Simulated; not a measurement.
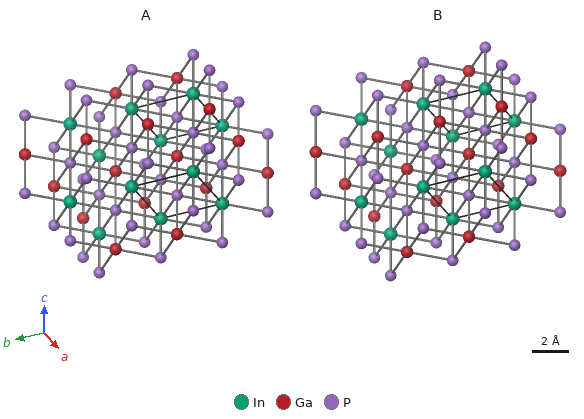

Two geometries of a crystal of InGaP₂ (a generated structure, set up in P4/mmm) (coarse preliminary run), drawn at one scale. One is the start of a relaxation, the other its converged end. Style: ball-and-stick. Shown: the cell of the calculation, repeated 1 × 2 × 1 with one cell outlined, from a free direction.

These are results of DFT PBE, scalar-relativistic, plane waves, PAW, not measurements. Settings: plane-wave cutoff 420 eV; k-point mesh 4 × 4 × 4; occupations gaussian; smearing width 0.1 eV; no spin polarisation; cell and atoms relaxed; force threshold 0.04 eV/Å; at most 70 steps.

Which geometry has the lower energy?

Structure A is the relaxed one. The energy falls by 34.0 meV per atom in 4 accepted moves (5 points after the start). All forces vanish by symmetry, so only the cell relaxes. The pressure goes from −4.96 to 0.05 GPa. At 1 point the geometry stayed and the basis and grid were re-selected for the new cell (energy shift of 0.4 meV per atom at most each time). No atom moves by more than 0.005 Å relative to the cell. The volume changes by −7.2 %, with a = b 3.904 → 3.877 Å (−0.7 %), c 5.521 → 5.193 Å (−5.9 %). Some distances before and after: In–P 2.760 → 2.596 Å, Ga–P 2.760 → 2.596 Å, Ga–P 2.760 → 2.741 Å, In–P 2.760 → 2.741 Å. The space group stays P4/mmm (No. 123).

Limits of the set-up: the k-point mesh is coarse for a cell with partly filled bands.

The PBE cell relaxation behind this (4 atoms in its input) took 12 s (wall time) on one thread of AMD EPYC 7R43 (Zen 3), with a peak memory of 0.44 GiB. Launch command: `dft run input.yaml --threads 1 --pin off --max-ram 2560MiB --backend cpu --events-out ev --progress --plain --runs-dir out`. The host was shared, and the program was a development build.
